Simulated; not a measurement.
## Electronic structure of C10H11ClOTi in real space

```xyz
24

O     0.1661   -1.6781   -1.4194
Ti    0.1147   -0.5082    0.0212
Cl    0.7962   -2.0234    1.6779
C    -1.9870    0.2286   -0.8006
C    -1.7150    0.9827    0.3617
C    -1.6868    0.1020    1.4552
C    -1.9963   -1.1935    0.9742
C    -2.1921   -1.1100   -0.4069
C     2.1004    0.5348    0.9166
C     2.4608   -0.0861   -0.3001
C     1.7761    0.5682   -1.3387
C     0.9582    1.5580   -0.7687
C     1.1753    1.5446    0.6346
H     1.0421   -1.9211   -1.7261
H    -2.0309    0.6058   -1.8113
H    -1.5390    2.0459    0.3987
H    -1.4515    0.3559    2.4778
H    -2.0097   -2.0951    1.5635
H    -2.3529   -1.9421   -1.0725
H     2.4346    0.2365    1.8964
H     3.1225   -0.9334   -0.3969
H     1.8099    0.3171   -2.3878
H     0.3015    2.2223   -1.3083
H     0.7025    2.1884    1.3597
```

Geometry: PBE0-D4/def2-TZVP.

Theory: RKS PBE0-D4/def2-TZVPP.

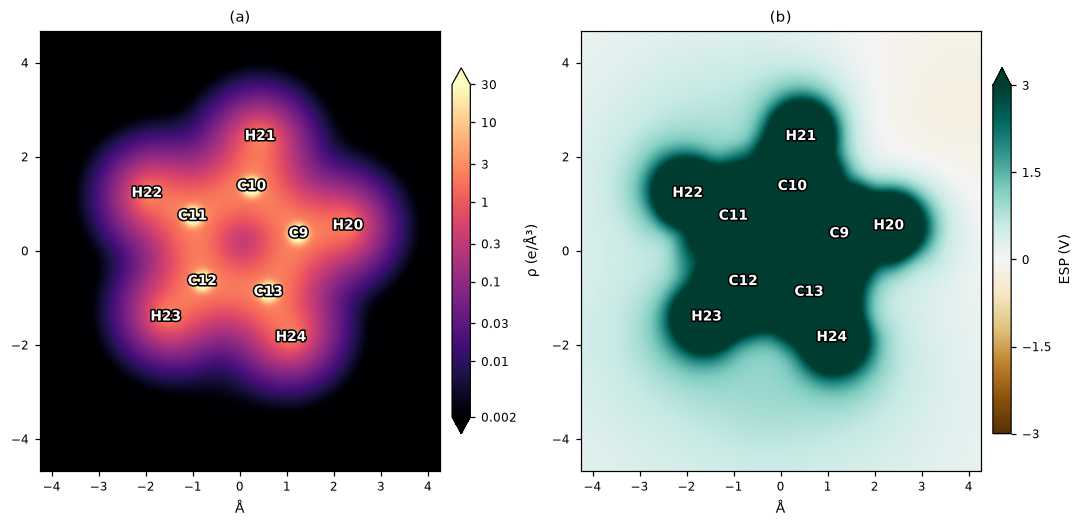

Figure 1. (a) electron density; (b) electrostatic potential on the plane of atoms C10, C9 and C13.

> What does the map show?

- The section cuts through C and H sites.
- C–C (1.41 Å): ρ at the midpoint is about 2 e/Å³.
- The potential has no marked negative region in this plane.

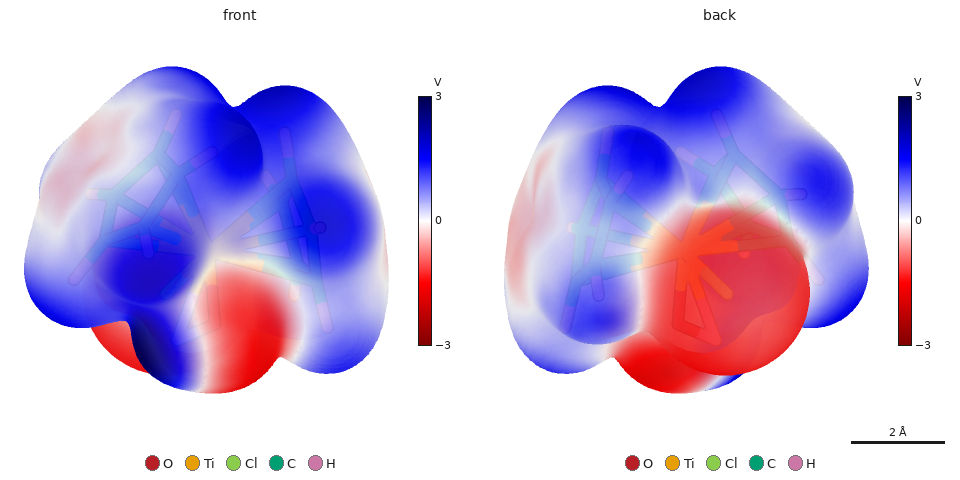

Figure 2. The electrostatic potential painted on the density surface at 0.004 e/bohr³, seen from the front and from behind; red is negative and blue positive.

> Which sites attract a positive test charge, and which a negative one?

A positive charge is drawn to the negative regions and a negative charge to the positive ones. The most negative region (about −1.7 V) lies over O1, the most positive (about +2.7 V) over H14. O1 is a likely acceptor of a hydrogen bond.

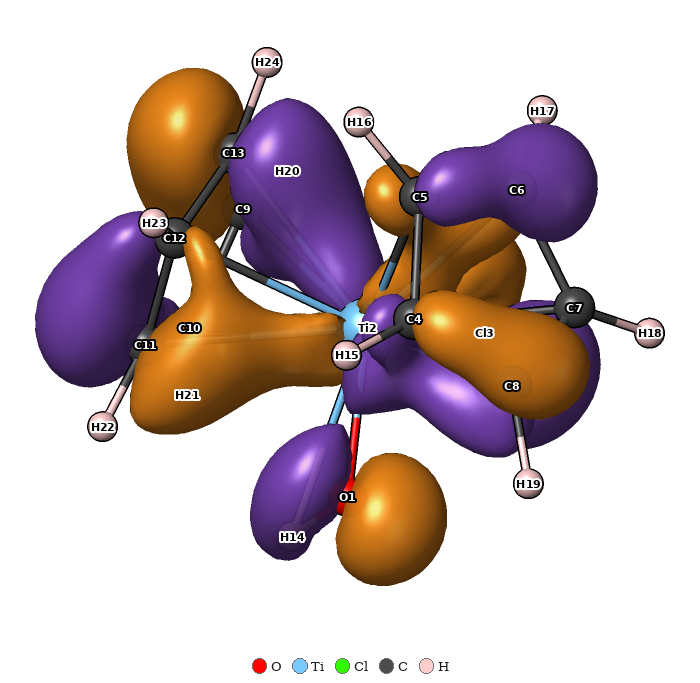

Figure 3. The HOMO−1 at ±0.1 Å⁻³ᐟ² (orange and purple are the two phases), seen at a tilt.

> What is the character of this orbital?

Its weight (Hirshfeld) is mainly on Cl3 (about 20 %), O1 (about 10 %), C11 (about 10 %), Ti2 (about 10 %), C13 (about 10 %) and C9 (about 10 %). Its energy is −7.02 eV.

Time and hardware: the PBE0-D4/def2-TZVPP single point behind this (24 atoms in its input) took 2.7 s of wall time on one NVIDIA H100 GPU, with 11 threads of AMD EPYC 7R13. The command was `dft run in.yaml --threads 11 --pin off --events-out ev --progress --plain --max-ram 110592MiB --backend cuda --devices 0, --max-vram 75GiB`. The host was shared with other jobs. The program was a development build.
